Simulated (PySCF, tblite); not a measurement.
# C₄H₆FN₂O₂+: geometry, infrared bands and NMR shifts

Aim: predict the infrared bands and NMR shifts of C₄H₆FN₂O₂+ (`COC[n+]1ncoc1F`).

Programs: tblite 0.8.0 and PySCF 2.14.0, with density-fitted response routines of our own. Each step states its level of theory. These are calculated values for one molecule in the gas phase, unless marked as measured. Atoms count from 0, in the outputs and in this text.

### 1 The starting structure

15 atoms, charge 1, multiplicity 1; geometry from: force field or distance geometry start.

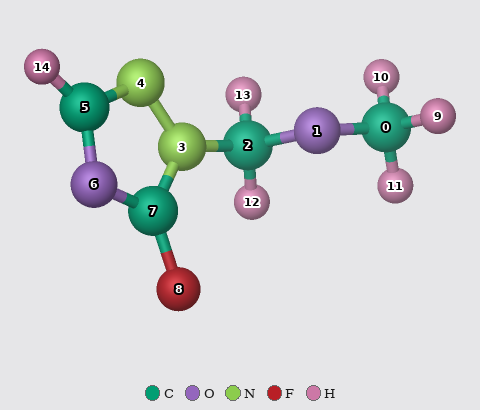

As it starts; carbon teal, oxygen purple, nitrogen green, fluorine red, hydrogen pink, atoms numbered.

### 2 Relaxing the molecule with GFN2-xTB

Job settings and geometry (Å):

```
{"job": {"kind": "relax", "xc": "GFN2-xTB", "basis": "xTB"}, "charge": 1, "multiplicity": 1}
C      2.646400     0.019200     0.006200
O      1.286500     0.220500     0.216200
C      0.485100    -0.277800    -0.812500
N     -0.892300     0.015700    -0.437000
N     -1.536700     1.141500    -0.733900
C     -2.795500     1.053900    -0.216500
O     -2.877500    -0.099800     0.388400
C     -1.740000    -0.762300     0.288400
F     -1.489100    -2.016400     0.804100
H      3.191400     0.444800     0.895200
H      2.963900     0.562400    -0.902300
H      2.844100    -1.054500    -0.023300
H      0.643000    -1.357900    -0.963700
H      0.809300     0.268700    -1.724800
H     -3.543000     1.849800    -0.311900
```

Run with:

```console
> OMP_NUM_THREADS=1 python probes_run.py task.json out
```

One launch serves the whole session: the jobs run in the order shown.

The program printed:

```text
step      E/eV     max force
  0    -811.46289    4.255
  1    -811.91252    1.812
  2    -812.02712    1.230
  3    -812.08702    0.709
  4    -812.11341    0.430
  5    -812.12361    0.310
  6    -812.13075    0.269
  7    -812.13691    0.193
  8    -812.13942    0.121
  9    -812.14076    0.079
 10    -812.14156    0.082
 11    -812.14219    0.076
 12    -812.14279    0.071
 13    -812.14345    0.068
 14    -812.14418    0.088
 15    -812.14502    0.081
 16    -812.14607    0.085
 17    -812.14738    0.098
 18    -812.14888    0.133
 19    -812.15037    0.113
 20    -812.15169    0.118
 21    -812.15293    0.113
 22    -812.15421    0.101
 23    -812.15541    0.102
 24    -812.15633    0.064
 25    -812.15702    0.059
 26    -812.15765    0.074
 27    -812.15832    0.090
 28    -812.15900    0.076
 29    -812.15963    0.070
 30    -812.16028    0.068
 31    -812.16109    0.097
 32    -812.16199    0.102
 33    -812.16266    0.058
 34    -812.16300    0.043
 35    -812.16321    0.041
 36    -812.16347    0.051
 37    -812.16381    0.052
 38    -812.16413    0.049
 39    -812.16439    0.033
 40    -812.16461    0.040
 41    -812.16493    0.044
 42    -812.16533    0.058
 43    -812.16576    0.066
 44    -812.16623    0.068
 45    -812.16691    0.072
 46    -812.16800    0.091
 47    -812.16956    0.103
 48    -812.17134    0.103
 49    -812.17296    0.085
 50    -812.17429    0.100
 51    -812.17530    0.181
 52    -812.17593    0.163
 53    -812.17819    0.118
 54    -812.17917    0.070
 55    -812.18009    0.102
 56    -812.18105    0.107
 57    -812.18226    0.088
 58    -812.18311    0.102
 59    -812.18369    0.074
 60    -812.18437    0.087
 61    -812.18515    0.083
 62    -812.18616    0.064
 63    -812.18702    0.087
 64    -812.18821    0.088
 65    -812.18864    0.113
 66    -812.18955    0.062
 67    -812.18985    0.043
 68    -812.19013    0.030
 69    -812.19051    0.027
 70    -812.19062    0.029
 71    -812.19071    0.025
 72    -812.19080    0.019
 73    -812.19093    0.031
 74    -812.19110    0.044
 75    -812.19131    0.046
 76    -812.19153    0.043
 77    -812.19181    0.052
 78    -812.19218    0.056
 79    -812.19270    0.067
 80    -812.19315    0.099
 81    -812.19374    0.082
 82    -812.19434    0.063
 83    -812.19477    0.053
 84    -812.19506    0.051
 85    -812.19555    0.067
 86    -812.19613    0.064
 87    -812.19636    0.116
 88    -812.19667    0.152
 89    -812.19730    0.035
 90    -812.19748    0.026
 91    -812.19771    0.046
 92    -812.19780    0.040
 93    -812.19810    0.028
 94    -812.19832    0.038
 95    -812.19859    0.053
 96    -812.19883    0.040
 97    -812.19909    0.075
 98    -812.19956    0.058
 99    -812.20017    0.080
100    -812.20089    0.067
101    -812.19816    0.354
102    -812.20168    0.055
103    -812.20213    0.054
104    -812.19961    0.359
105    -812.20314    0.050
106    -812.20381    0.067
107    -812.20254    0.381
108    -812.20510    0.058
109    -812.20590    0.085
110    -812.20454    0.403
111    -812.20747    0.091
112    -812.20836    0.101
113    -812.20820    0.407
114    -812.21076    0.082
115    -812.21186    0.091
116    -812.21205    0.358
117    -812.21469    0.074
118    -812.21574    0.076
119    -812.21535    0.303
120    -812.21805    0.069
121    -812.21896    0.071
122    -812.21663    0.427
123    -812.22071    0.075
124    -812.22161    0.074
125    -812.21986    0.351
126    -812.22396    0.080
127    -812.22504    0.083
128    -812.22259    0.386
129    -812.22754    0.086
130    -812.22868    0.102
131    -812.22855    0.281
132    -812.23181    0.085
133    -812.23302    0.076
134    -812.23447    0.162
135    -812.23591    0.041
136    -812.23637    0.043
137    -812.23677    0.053
138    -812.23711    0.039
139    -812.23741    0.040
140    -812.23787    0.036
141    -812.23809    0.036
142    -812.23829    0.053
143    -812.23854    0.056
144    -812.23880    0.051
145    -812.23903    0.055
146    -812.23933    0.053
147    -812.23958    0.059
148    -812.23976    0.071
149    -812.23994    0.052
150    -812.24024    0.045
151    -812.24073    0.067
152    -812.24152    0.088
153    -812.24266    0.085
154    -812.24438    0.105
155    -812.24689    0.162
156    -812.25017    0.159
157    -812.25236    0.209
158    -812.25482    0.193
159    -812.25824    0.124
160    -812.26044    0.219
161    -812.26220    0.094
162    -812.26422    0.147
163    -812.26582    0.121
164    -812.26741    0.096
165    -812.26922    0.194
166    -812.26939    0.116
167    -812.27102    0.083
168    -812.27150    0.089
169    -812.27213    0.065
170    -812.27277    0.069
171    -812.27356    0.063
172    -812.27383    0.181
173    -812.27489    0.085
174    -812.27553    0.084
175    -812.27585    0.135
176    -812.27625    0.047
177    -812.27672    0.035
178    -812.27714    0.033
179    -812.27728    0.017
180    -812.27733    0.011
181    -812.27736    0.023
182    -812.27739    0.015
183    -812.27741    0.012
184    -812.27743    0.014
185    -812.27744    0.014
186    -812.27746    0.013
187    -812.27748    0.008
```

Step by step: (not every step is listed)

| step | energy from step 0 (eV) | largest force (eV/Å) |
| --- | --- | --- |
| 0 | 0.0000 | 4.2547 |
| 1 | -0.4496 | 1.8118 |
| 2 | -0.5642 | 1.2303 |
| 3 | -0.6241 | 0.7094 |
| 4 | -0.6505 | 0.4300 |
| 5 | -0.6607 | 0.3099 |
| 6 | -0.6679 | 0.2686 |
| 7 | -0.6740 | 0.1934 |
| 8 | -0.6765 | 0.1208 |
| 25 | -0.6941 | 0.0586 |
| 42 | -0.7024 | 0.0579 |
| 59 | -0.7208 | 0.0735 |
| 76 | -0.7286 | 0.0429 |
| 93 | -0.7352 | 0.0277 |
| 110 | -0.7416 | 0.4031 |
| 127 | -0.7622 | 0.0830 |
| 144 | -0.7759 | 0.0514 |
| 161 | -0.7993 | 0.0935 |
| 178 | -0.8143 | 0.0325 |
| 182 | -0.8145 | 0.0151 |
| 183 | -0.8145 | 0.0116 |
| 184 | -0.8145 | 0.0136 |
| 185 | -0.8145 | 0.0137 |
| 186 | -0.8146 | 0.0131 |
| 187 | -0.8146 | 0.0077 |

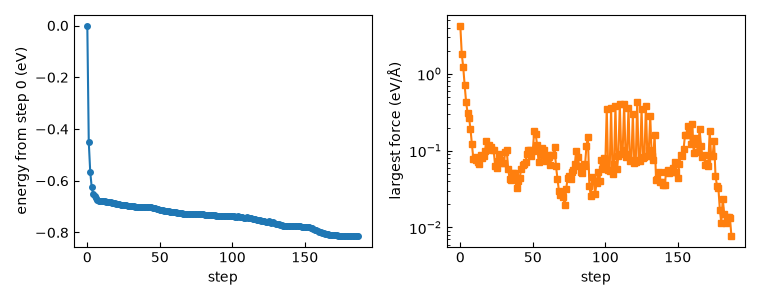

Energy and largest force along the relaxation.

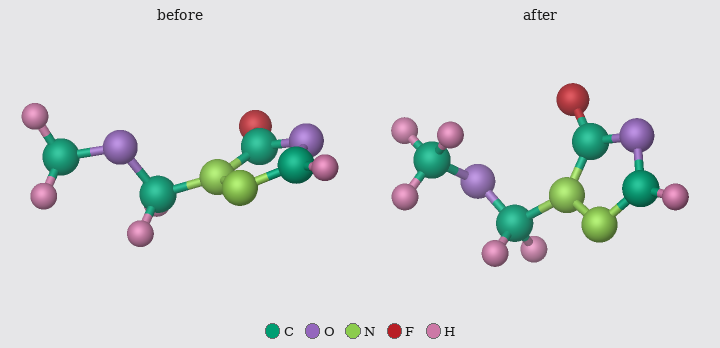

Before and after, at one scale.

Close pairs (by a distance rule), those that changed most:

| bond | before (Å) | after (Å) | change (Å) |
| --- | --- | --- | --- |
| C7–F8 | 1.379 | 1.276 | -0.103 |
| N4–C5 | 1.364 | 1.282 | -0.081 |
| C2–N3 | 1.458 | 1.508 | +0.051 |
| O1–C2 | 1.396 | 1.347 | -0.049 |
| C5–O6 | 1.305 | 1.351 | +0.045 |
| C0–H9 | 1.126 | 1.087 | -0.039 |
| C0–O1 | 1.391 | 1.430 | +0.039 |
| N3–C7 | 1.360 | 1.323 | -0.038 |

The final coordinates are the input of the step that follows.

### 3 Infrared spectrum with GFN2-xTB

Job settings and geometry (Å):

```
{"job": {"kind": "ir", "xc": "GFN2-xTB", "basis": "xTB"}, "charge": 1, "multiplicity": 1}
C      2.288179    -0.008484     0.226026
O      1.373322    -1.021567    -0.199562
C      0.491135    -0.675611    -1.156264
N     -0.756874    -0.082979    -0.551742
N     -1.594294     0.699884    -1.249562
C     -2.556750     0.990640    -0.453416
O     -2.388790     0.428064     0.762841
C     -1.264017    -0.231522     0.660718
F     -0.774306    -0.895381     1.634264
H      2.974030    -0.502821     0.908911
H      1.777242     0.803805     0.748425
H      2.844148     0.390287    -0.624327
H      0.161960    -1.575161    -1.692930
H      0.835225     0.085149    -1.872185
H     -3.414625     1.603687    -0.668764
```

The program printed:

```text
mode    cm-1     km/mol
  1      16.0      0.59
  2      82.2      1.30
  3     114.7      0.28
  4     179.9      1.91
  5     211.2      8.57
  6     312.9      3.32
  7     349.4      8.91
  8     410.1     20.77
  9     458.1      9.84
 10     647.5     40.04
 11     662.7     51.16
 12     678.6     29.10
 13     710.1      5.21
 14     838.7     13.17
 15     935.8     30.43
 16     950.8     12.69
 17    1003.1     59.85
 18    1028.0     24.80
 19    1068.5      4.15
 20    1102.9     99.42
 21    1113.2     27.69
 22    1132.1     28.17
 23    1184.5     40.33
 24    1204.7     27.48
 25    1222.9      2.80
 26    1276.5     38.93
 27    1374.8     81.17
 28    1395.0     21.21
 29    1401.2     54.39
 30    1452.6      6.47
 31    1453.8     26.60
 32    1529.1     44.72
 33    1583.6    263.32
 34    2899.0      5.79
 35    2924.5      8.98
 36    2967.6     26.27
 37    2988.9     10.06
 38    3057.3      1.54
 39    3137.5    124.63
```

Which atoms move in the most intense modes:

| cm⁻¹ | km/mol | atoms |
| --- | --- | --- |
| 663 | 51.2 | O6 24 %, C7 21 %, C5 18 %, N4 16 % |
| 1003 | 59.9 | H14 33 %, C2 14 %, H13 12 % |
| 1103 | 99.4 | H12 16 %, C2 16 %, O1 15 %, N3 12 % |
| 1375 | 81.2 | C7 38 %, N3 14 %, H12 13 %, H13 12 % |
| 1401 | 54.4 | H13 32 %, H12 29 % |
| 1529 | 44.7 | C5 50 %, N4 44 % |
| 1584 | 263.3 | C7 69 %, N3 16 %, F8 12 % |
| 3138 | 124.6 | H14 91 % |

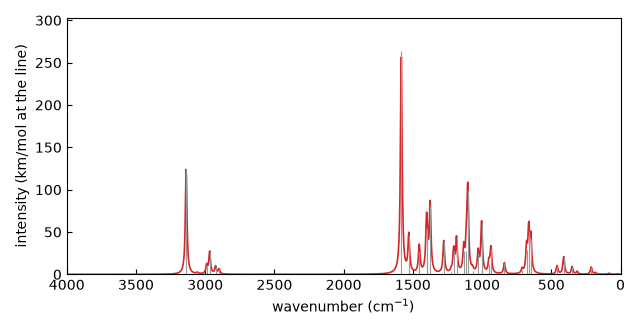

The infrared spectrum from these modes, unscaled. Lines are broadened to a width of 14 cm⁻¹ (Lorentzian).

### 4 Chemical shifts: PBE0/pcSseg-1

Settings changed since step 3:

```diff
@@ -1,2 +1,2 @@
-{"job": {"kind": "ir", "xc": "GFN2-xTB", "basis": "xTB"}, "charge": 1, "multiplicity": 1}
+{"job": {"kind": "nmr", "xc": "PBE0", "basis": "pcSseg-1"}, "charge": 1, "multiplicity": 1}
 C      2.288179    -0.008484     0.226026
```

Method: GIAO PBE0/pcSseg-1 NMR shielding, non-relativistic, gas phase.

The program printed:

```text
coarse grid: 13448 points
cycle   1  E = -514.6453754260  dE =  2.339e+00  |g| = 9.168e-01  |ddm| = 3.511e+00
cycle   2  E = -514.4356485757  dE =  2.097e-01  |g| = 1.451e+00  |ddm| = 1.621e+00
cycle   3  E = -514.8051101793  dE = -3.695e-01  |g| = 1.577e-01  |ddm| = 9.865e-01
cycle   4  E = -514.8079813163  dE = -2.871e-03  |g| = 9.608e-02  |ddm| = 1.530e-01
cycle   5  E = -514.8097589405  dE = -1.778e-03  |g| = 3.078e-02  |ddm| = 7.584e-02
cycle   6  E = -514.8099463854  dE = -1.874e-04  |g| = 6.799e-03  |ddm| = 2.256e-02
cycle   7  E = -514.8099544632  dE = -8.078e-06  |g| = 2.156e-03  |ddm| = 5.048e-03
final grid: 133072 points
cycle   8  E = -514.8867202567  dE = -3.119e-05  |g| = 1.273e-02  |ddm| = 2.381e-02
cycle   9  E = -514.8866730989  dE =  4.716e-05  |g| = 2.054e-02  |ddm| = 1.805e-02
cycle  10  E = -514.8867481551  dE = -7.506e-05  |g| = 2.944e-03  |ddm| = 1.260e-02
cycle  11  E = -514.8867499941  dE = -1.839e-06  |g| = 5.783e-04  |ddm| = 2.116e-03
cycle  12  E = -514.8867500575  dE = -6.338e-08  |g| = 1.274e-04  |ddm| = 4.392e-04
cycle  13  E = -514.8867500608  dE = -3.329e-09  |g| = 4.870e-05  |ddm| = 1.154e-04
cycle  14  E = -514.8867500613  dE = -4.443e-10  |g| = 1.558e-05  |ddm| = 3.732e-05
converged SCF energy = -514.8867500613

GIAO shielding tensors (ppm)
atom      isotropic    diamagn.    paramagn.     s11        s22        s33       span
  0 C      122.780     247.196    -124.416     82.631    100.729    184.981    102.350
  1 O      298.054     394.755     -96.702    252.193    311.027    330.941     78.748
  2 C       91.795     242.710    -150.915     59.880     94.344    121.160     61.281
  3 N       30.272     336.893    -306.621    -54.456     21.835    123.436    177.892
  4 N      -61.031     316.872    -377.904   -286.151    -51.016    154.073    440.224
  5 C       31.755     255.451    -223.696    -57.464     55.308     97.422    154.886
  6 O       19.071     396.853    -377.782    -98.920    -39.913    196.046    294.966
  7 C       15.987     253.412    -237.425    -36.657     26.990     57.628     94.285
  8 F      243.929     470.594    -226.665    103.558    240.937    387.291    283.733
  9 H       26.973      27.819      -0.845     23.365     24.392     33.164      9.799
 10 H       28.077      32.102      -4.025     23.964     26.762     33.504      9.540
 11 H       27.709      28.123      -0.414     24.351     25.073     33.703      9.352
 12 H       25.013      27.176      -2.163     20.712     25.105     29.221      8.509
 13 H       25.698      29.277      -3.579     20.821     26.505     29.767      8.946
 14 H       22.951      26.007      -3.056     19.435     23.454     25.966      6.531
```

Run time: 46 s. Hardware: 1 thread of Intel Xeon Platinum 8259CL at 2.50GHz, shared host; peak memory 0.82 GiB.

Shifts follow as δ = σ(reference) − σ, with reference shieldings (ppm) from runs at the same level and on the same kind of geometry: ¹H TMS 31.72, ¹³C TMS 186.9, ¹⁹F CFCl3 170.9, ¹⁵N NH3 267.7, ¹⁷O H2O 336.1. The references are single molecules in the gas phase, so shifts against H2O, NH3 or PH3 are not on the usual liquid scales. Atoms listed in one row are averaged.

| atoms | environment | σ (ppm) | δ (ppm) |
| --- | --- | --- | --- |
| C7 | aromatic carbon bearing fluorine | 16.0 | 170.9 |
| C5 | aromatic CH between two ring heteroatoms | 31.8 | 155.2 |
| C2 | sp3 CH2 bonded to N and O | 91.8 | 95.1 |
| C0 | methyl carbon bonded to O | 122.8 | 64.1 |
| H14 | hydrogen on an aromatic CH between two ring heteroatoms | 22.95 | 8.77 |
| H12, H13 | hydrogen on an sp3 CH2 bonded to N and O | 25.36 | 6.36 |
| H9, H10, H11 | hydrogen on a methyl carbon bonded to O | 27.59 | 4.13 |
| O6 | aromatic ring oxygen | 19.1 | 317.0 |
| O1 | ether oxygen | 298.1 | 38.0 |
| N4 | pyridine-type nitrogen of an azole | -61.0 | 328.8 |
| N3 | cationic ring nitrogen | 30.3 | 237.5 |
| F8 | aryl fluorine | 243.9 | -73.0 |

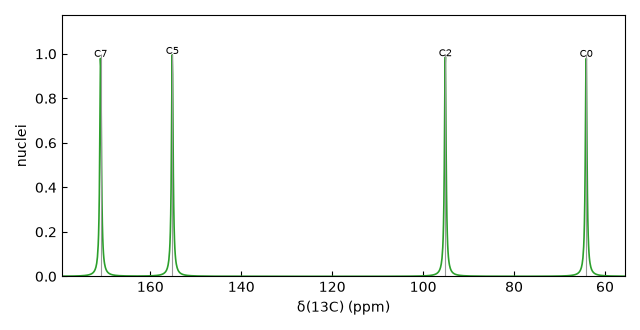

¹³C lines at the computed shifts, without couplings. Lines are broadened to a width of 0.43 ppm (Lorentzian).

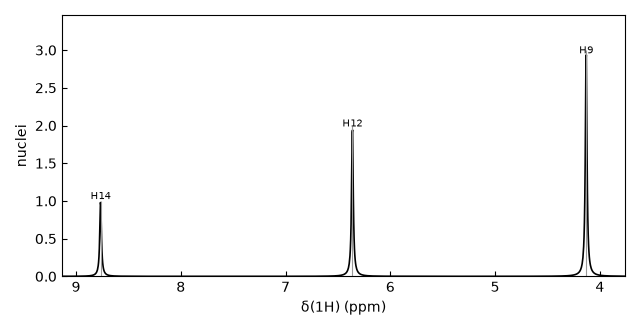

¹H lines at the computed shifts, without couplings. Lines are broadened to a width of 0.02 ppm (Lorentzian).

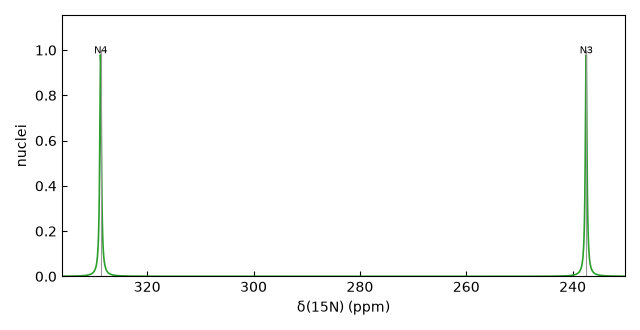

¹⁵N lines at the computed shifts, without couplings. Lines are broadened to a width of 0.37 ppm (Lorentzian).

Charges from the same density, by scheme (e):

| atoms | Mulliken | IAO | Hirshfeld | ESP fit |
| --- | --- | --- | --- | --- |
| C0 | -0.06 | -0.22 | -0.02 | -0.09 |
| O1 | -0.49 | -0.35 | -0.11 | -0.34 |
| C2 | 0.34 | 0.06 | 0.09 | 0.10 |
| N3 | -0.48 | 0.01 | 0.07 | 0.11 |
| N4 | -0.14 | -0.16 | -0.06 | -0.44 |
| C5 | 0.37 | 0.20 | 0.17 | 0.43 |
| O6 | -0.28 | -0.18 | 0.01 | -0.26 |
| C7 | 0.86 | 0.64 | 0.32 | 0.70 |
| F8 | -0.11 | -0.13 | 0.05 | -0.08 |

Mulliken charges:

C0 -0.06; O1 -0.49; C2 0.34; N3 -0.48; N4 -0.14; C5 0.37; O6 -0.28; C7 0.86; F8 -0.11; H9 0.17; H10 0.11; H11 0.14; H12 0.19; H13 0.16; H14 0.21

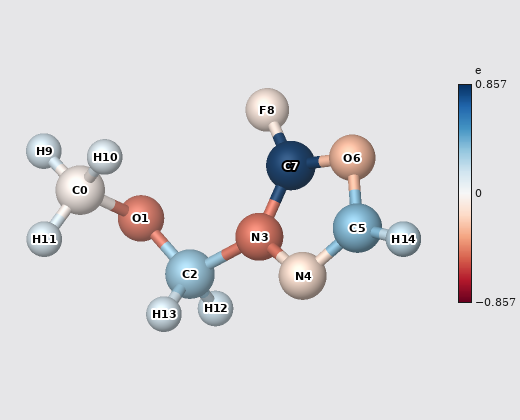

Mulliken charges, as colours on the atoms.

Mayer bond orders: C0–O1 0.85, O1–C2 1.08, C2–N3 0.67, N3–N4 1.09, N4–C5 1.72, C5–O6 1.03, O6–C7 1.20, C7–F8 1.17, C7–N3 1.35.

Ring of atoms N3, N4, C5, O6, C7: NICS(0) -11.7, NICS(1) -8.8, NICS(1)zz -22.3 ppm.

The fields below are evaluated on a grid from the run's orbitals.

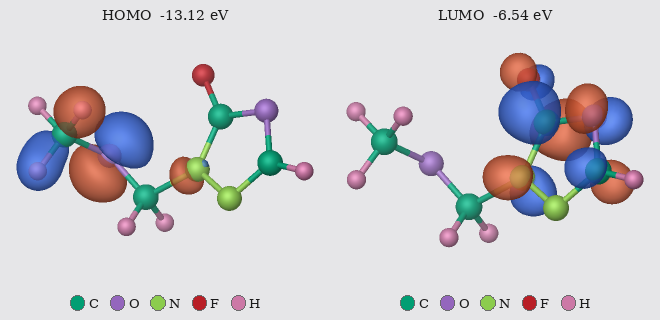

Frontier orbitals at PBE0/pcSseg-1; each surface holds 70 % of the orbital's density, blue and red mark the sign.

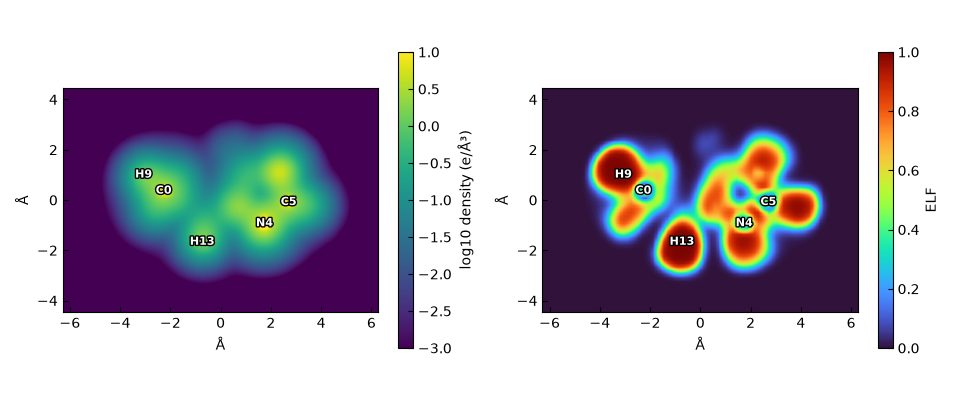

Density (left) and ELF (right) in a plane through or near 5 of the atoms.

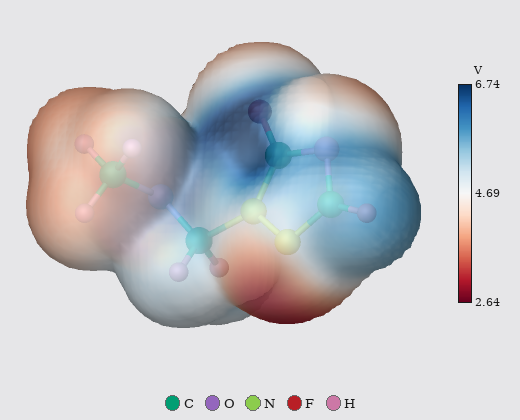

The potential that a unit positive charge feels on the 0.002 e/bohr³ surface, from 2.64 V near O1 to 6.74 V near C7.

### 5 What came out

```
                                                              quantity                         value
                             strongest single infrared mode (GFN2-xTB)         1584 cm⁻¹, 263 km/mol
                                          zero-point energy (GFN2-xTB)                 67.3 kcal/mol
                                ¹³C shifts against TMS (PBE0/pcSseg-1)  170.9, 155.2, 95.1, 64.1 ppm
¹H shifts against TMS (PBE0/pcSseg-1, means over atoms taken as alike)          8.77, 6.36, 4.13 ppm
                                ¹⁷O shifts against H2O (PBE0/pcSseg-1)               317.0, 38.0 ppm
                                ¹⁵N shifts against NH3 (PBE0/pcSseg-1)              328.8, 237.5 ppm
                              ¹⁹F shifts against CFCl3 (PBE0/pcSseg-1)                     -73.0 ppm
```

**Reading.** Relaxing lowered the energy by 0.815 eV in 187 steps; the bonded pair that moved most is C7–F8, from 1.379 to 1.276 Å. No mode is imaginary among the 39: a minimum at this level. The strongest single mode, at 1584 cm⁻¹, moves mainly C7. GFN2-xTB is a fitted tight-binding method: band positions and strengths are rough. Its intensities can rank the bands wrongly. At PBE0/pcSseg-1: The widest tensor belongs to N4: span 440 ppm, with a paramagnetic part of -378 ppm. NICS(1)zz of -22 ppm above the planar ring from N3 marks a diatropic (aromatic) ring current. By nearest atom (PBE0/pcSseg-1), the HOMO sits on O1 59 %; H10 13 % and the LUMO on C7 41 %; O6 18 %.
